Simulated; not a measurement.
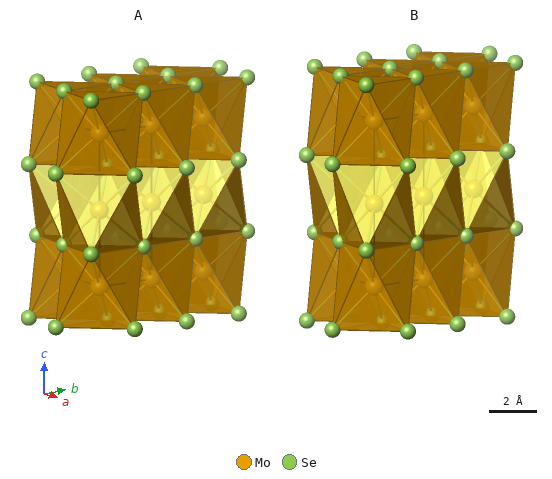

Two geometries of a crystal of MoSe (built on the nickel arsenide type), drawn at one scale. One is the start of a relaxation, the other its converged end. Style: polyhedral. Shown: the cell of the calculation, repeated 1 × 2 × 1 with one cell outlined, slightly off an axis.

The calculation used DFT PBE, scalar-relativistic, plane waves, PAW. Settings: plane-wave cutoff 420 eV; k-point mesh 12 × 12 × 6; occupations gaussian; smearing width 0.1 eV; no spin polarisation; cell and atoms relaxed; force threshold 0.01 eV/Å; at most 80 steps.

### Which geometry has the lower energy?

Structure B is the relaxed one. The atoms keep their places relative to the cell (all moves are under 0.005 Å). The drawn cell changes as follows: a = b 3.440 → 3.284 Å (−4.5 %), c 6.635 → 7.151 Å (+7.8 %); the volume changes by −1.8 %. Among the contacts that change: Mo–Se 2.588 → 2.606 Å. Among the angles between lasting bonds that change: Mo–Se–Mo 79.7° → 86.6°, Se–Mo–Se 83.3° → 78.1°, Mo–Se–Mo 83.3° → 78.1°. The space group stays P6_3/mmc (No. 194). Over 5 accepted moves (7 points after the start) the energy falls by 47.8 meV per cell of the calculation. All forces vanish by symmetry, so only the cell relaxes. Pressure: 0.22 GPa at the start and 0.01 GPa at the end. The line search rejected the trial step at point 4 of the run, counted from 0. At 1 point the geometry stayed and the basis and grid were re-selected for the new cell (energy shift of less than 0.05 meV per cell of the calculation at most each time). Cost: 2.4 min on 1 thread of AMD EPYC 7R43 64-Core Processor (Zen 3), with other jobs on the host, peak memory 0.49 GiB.
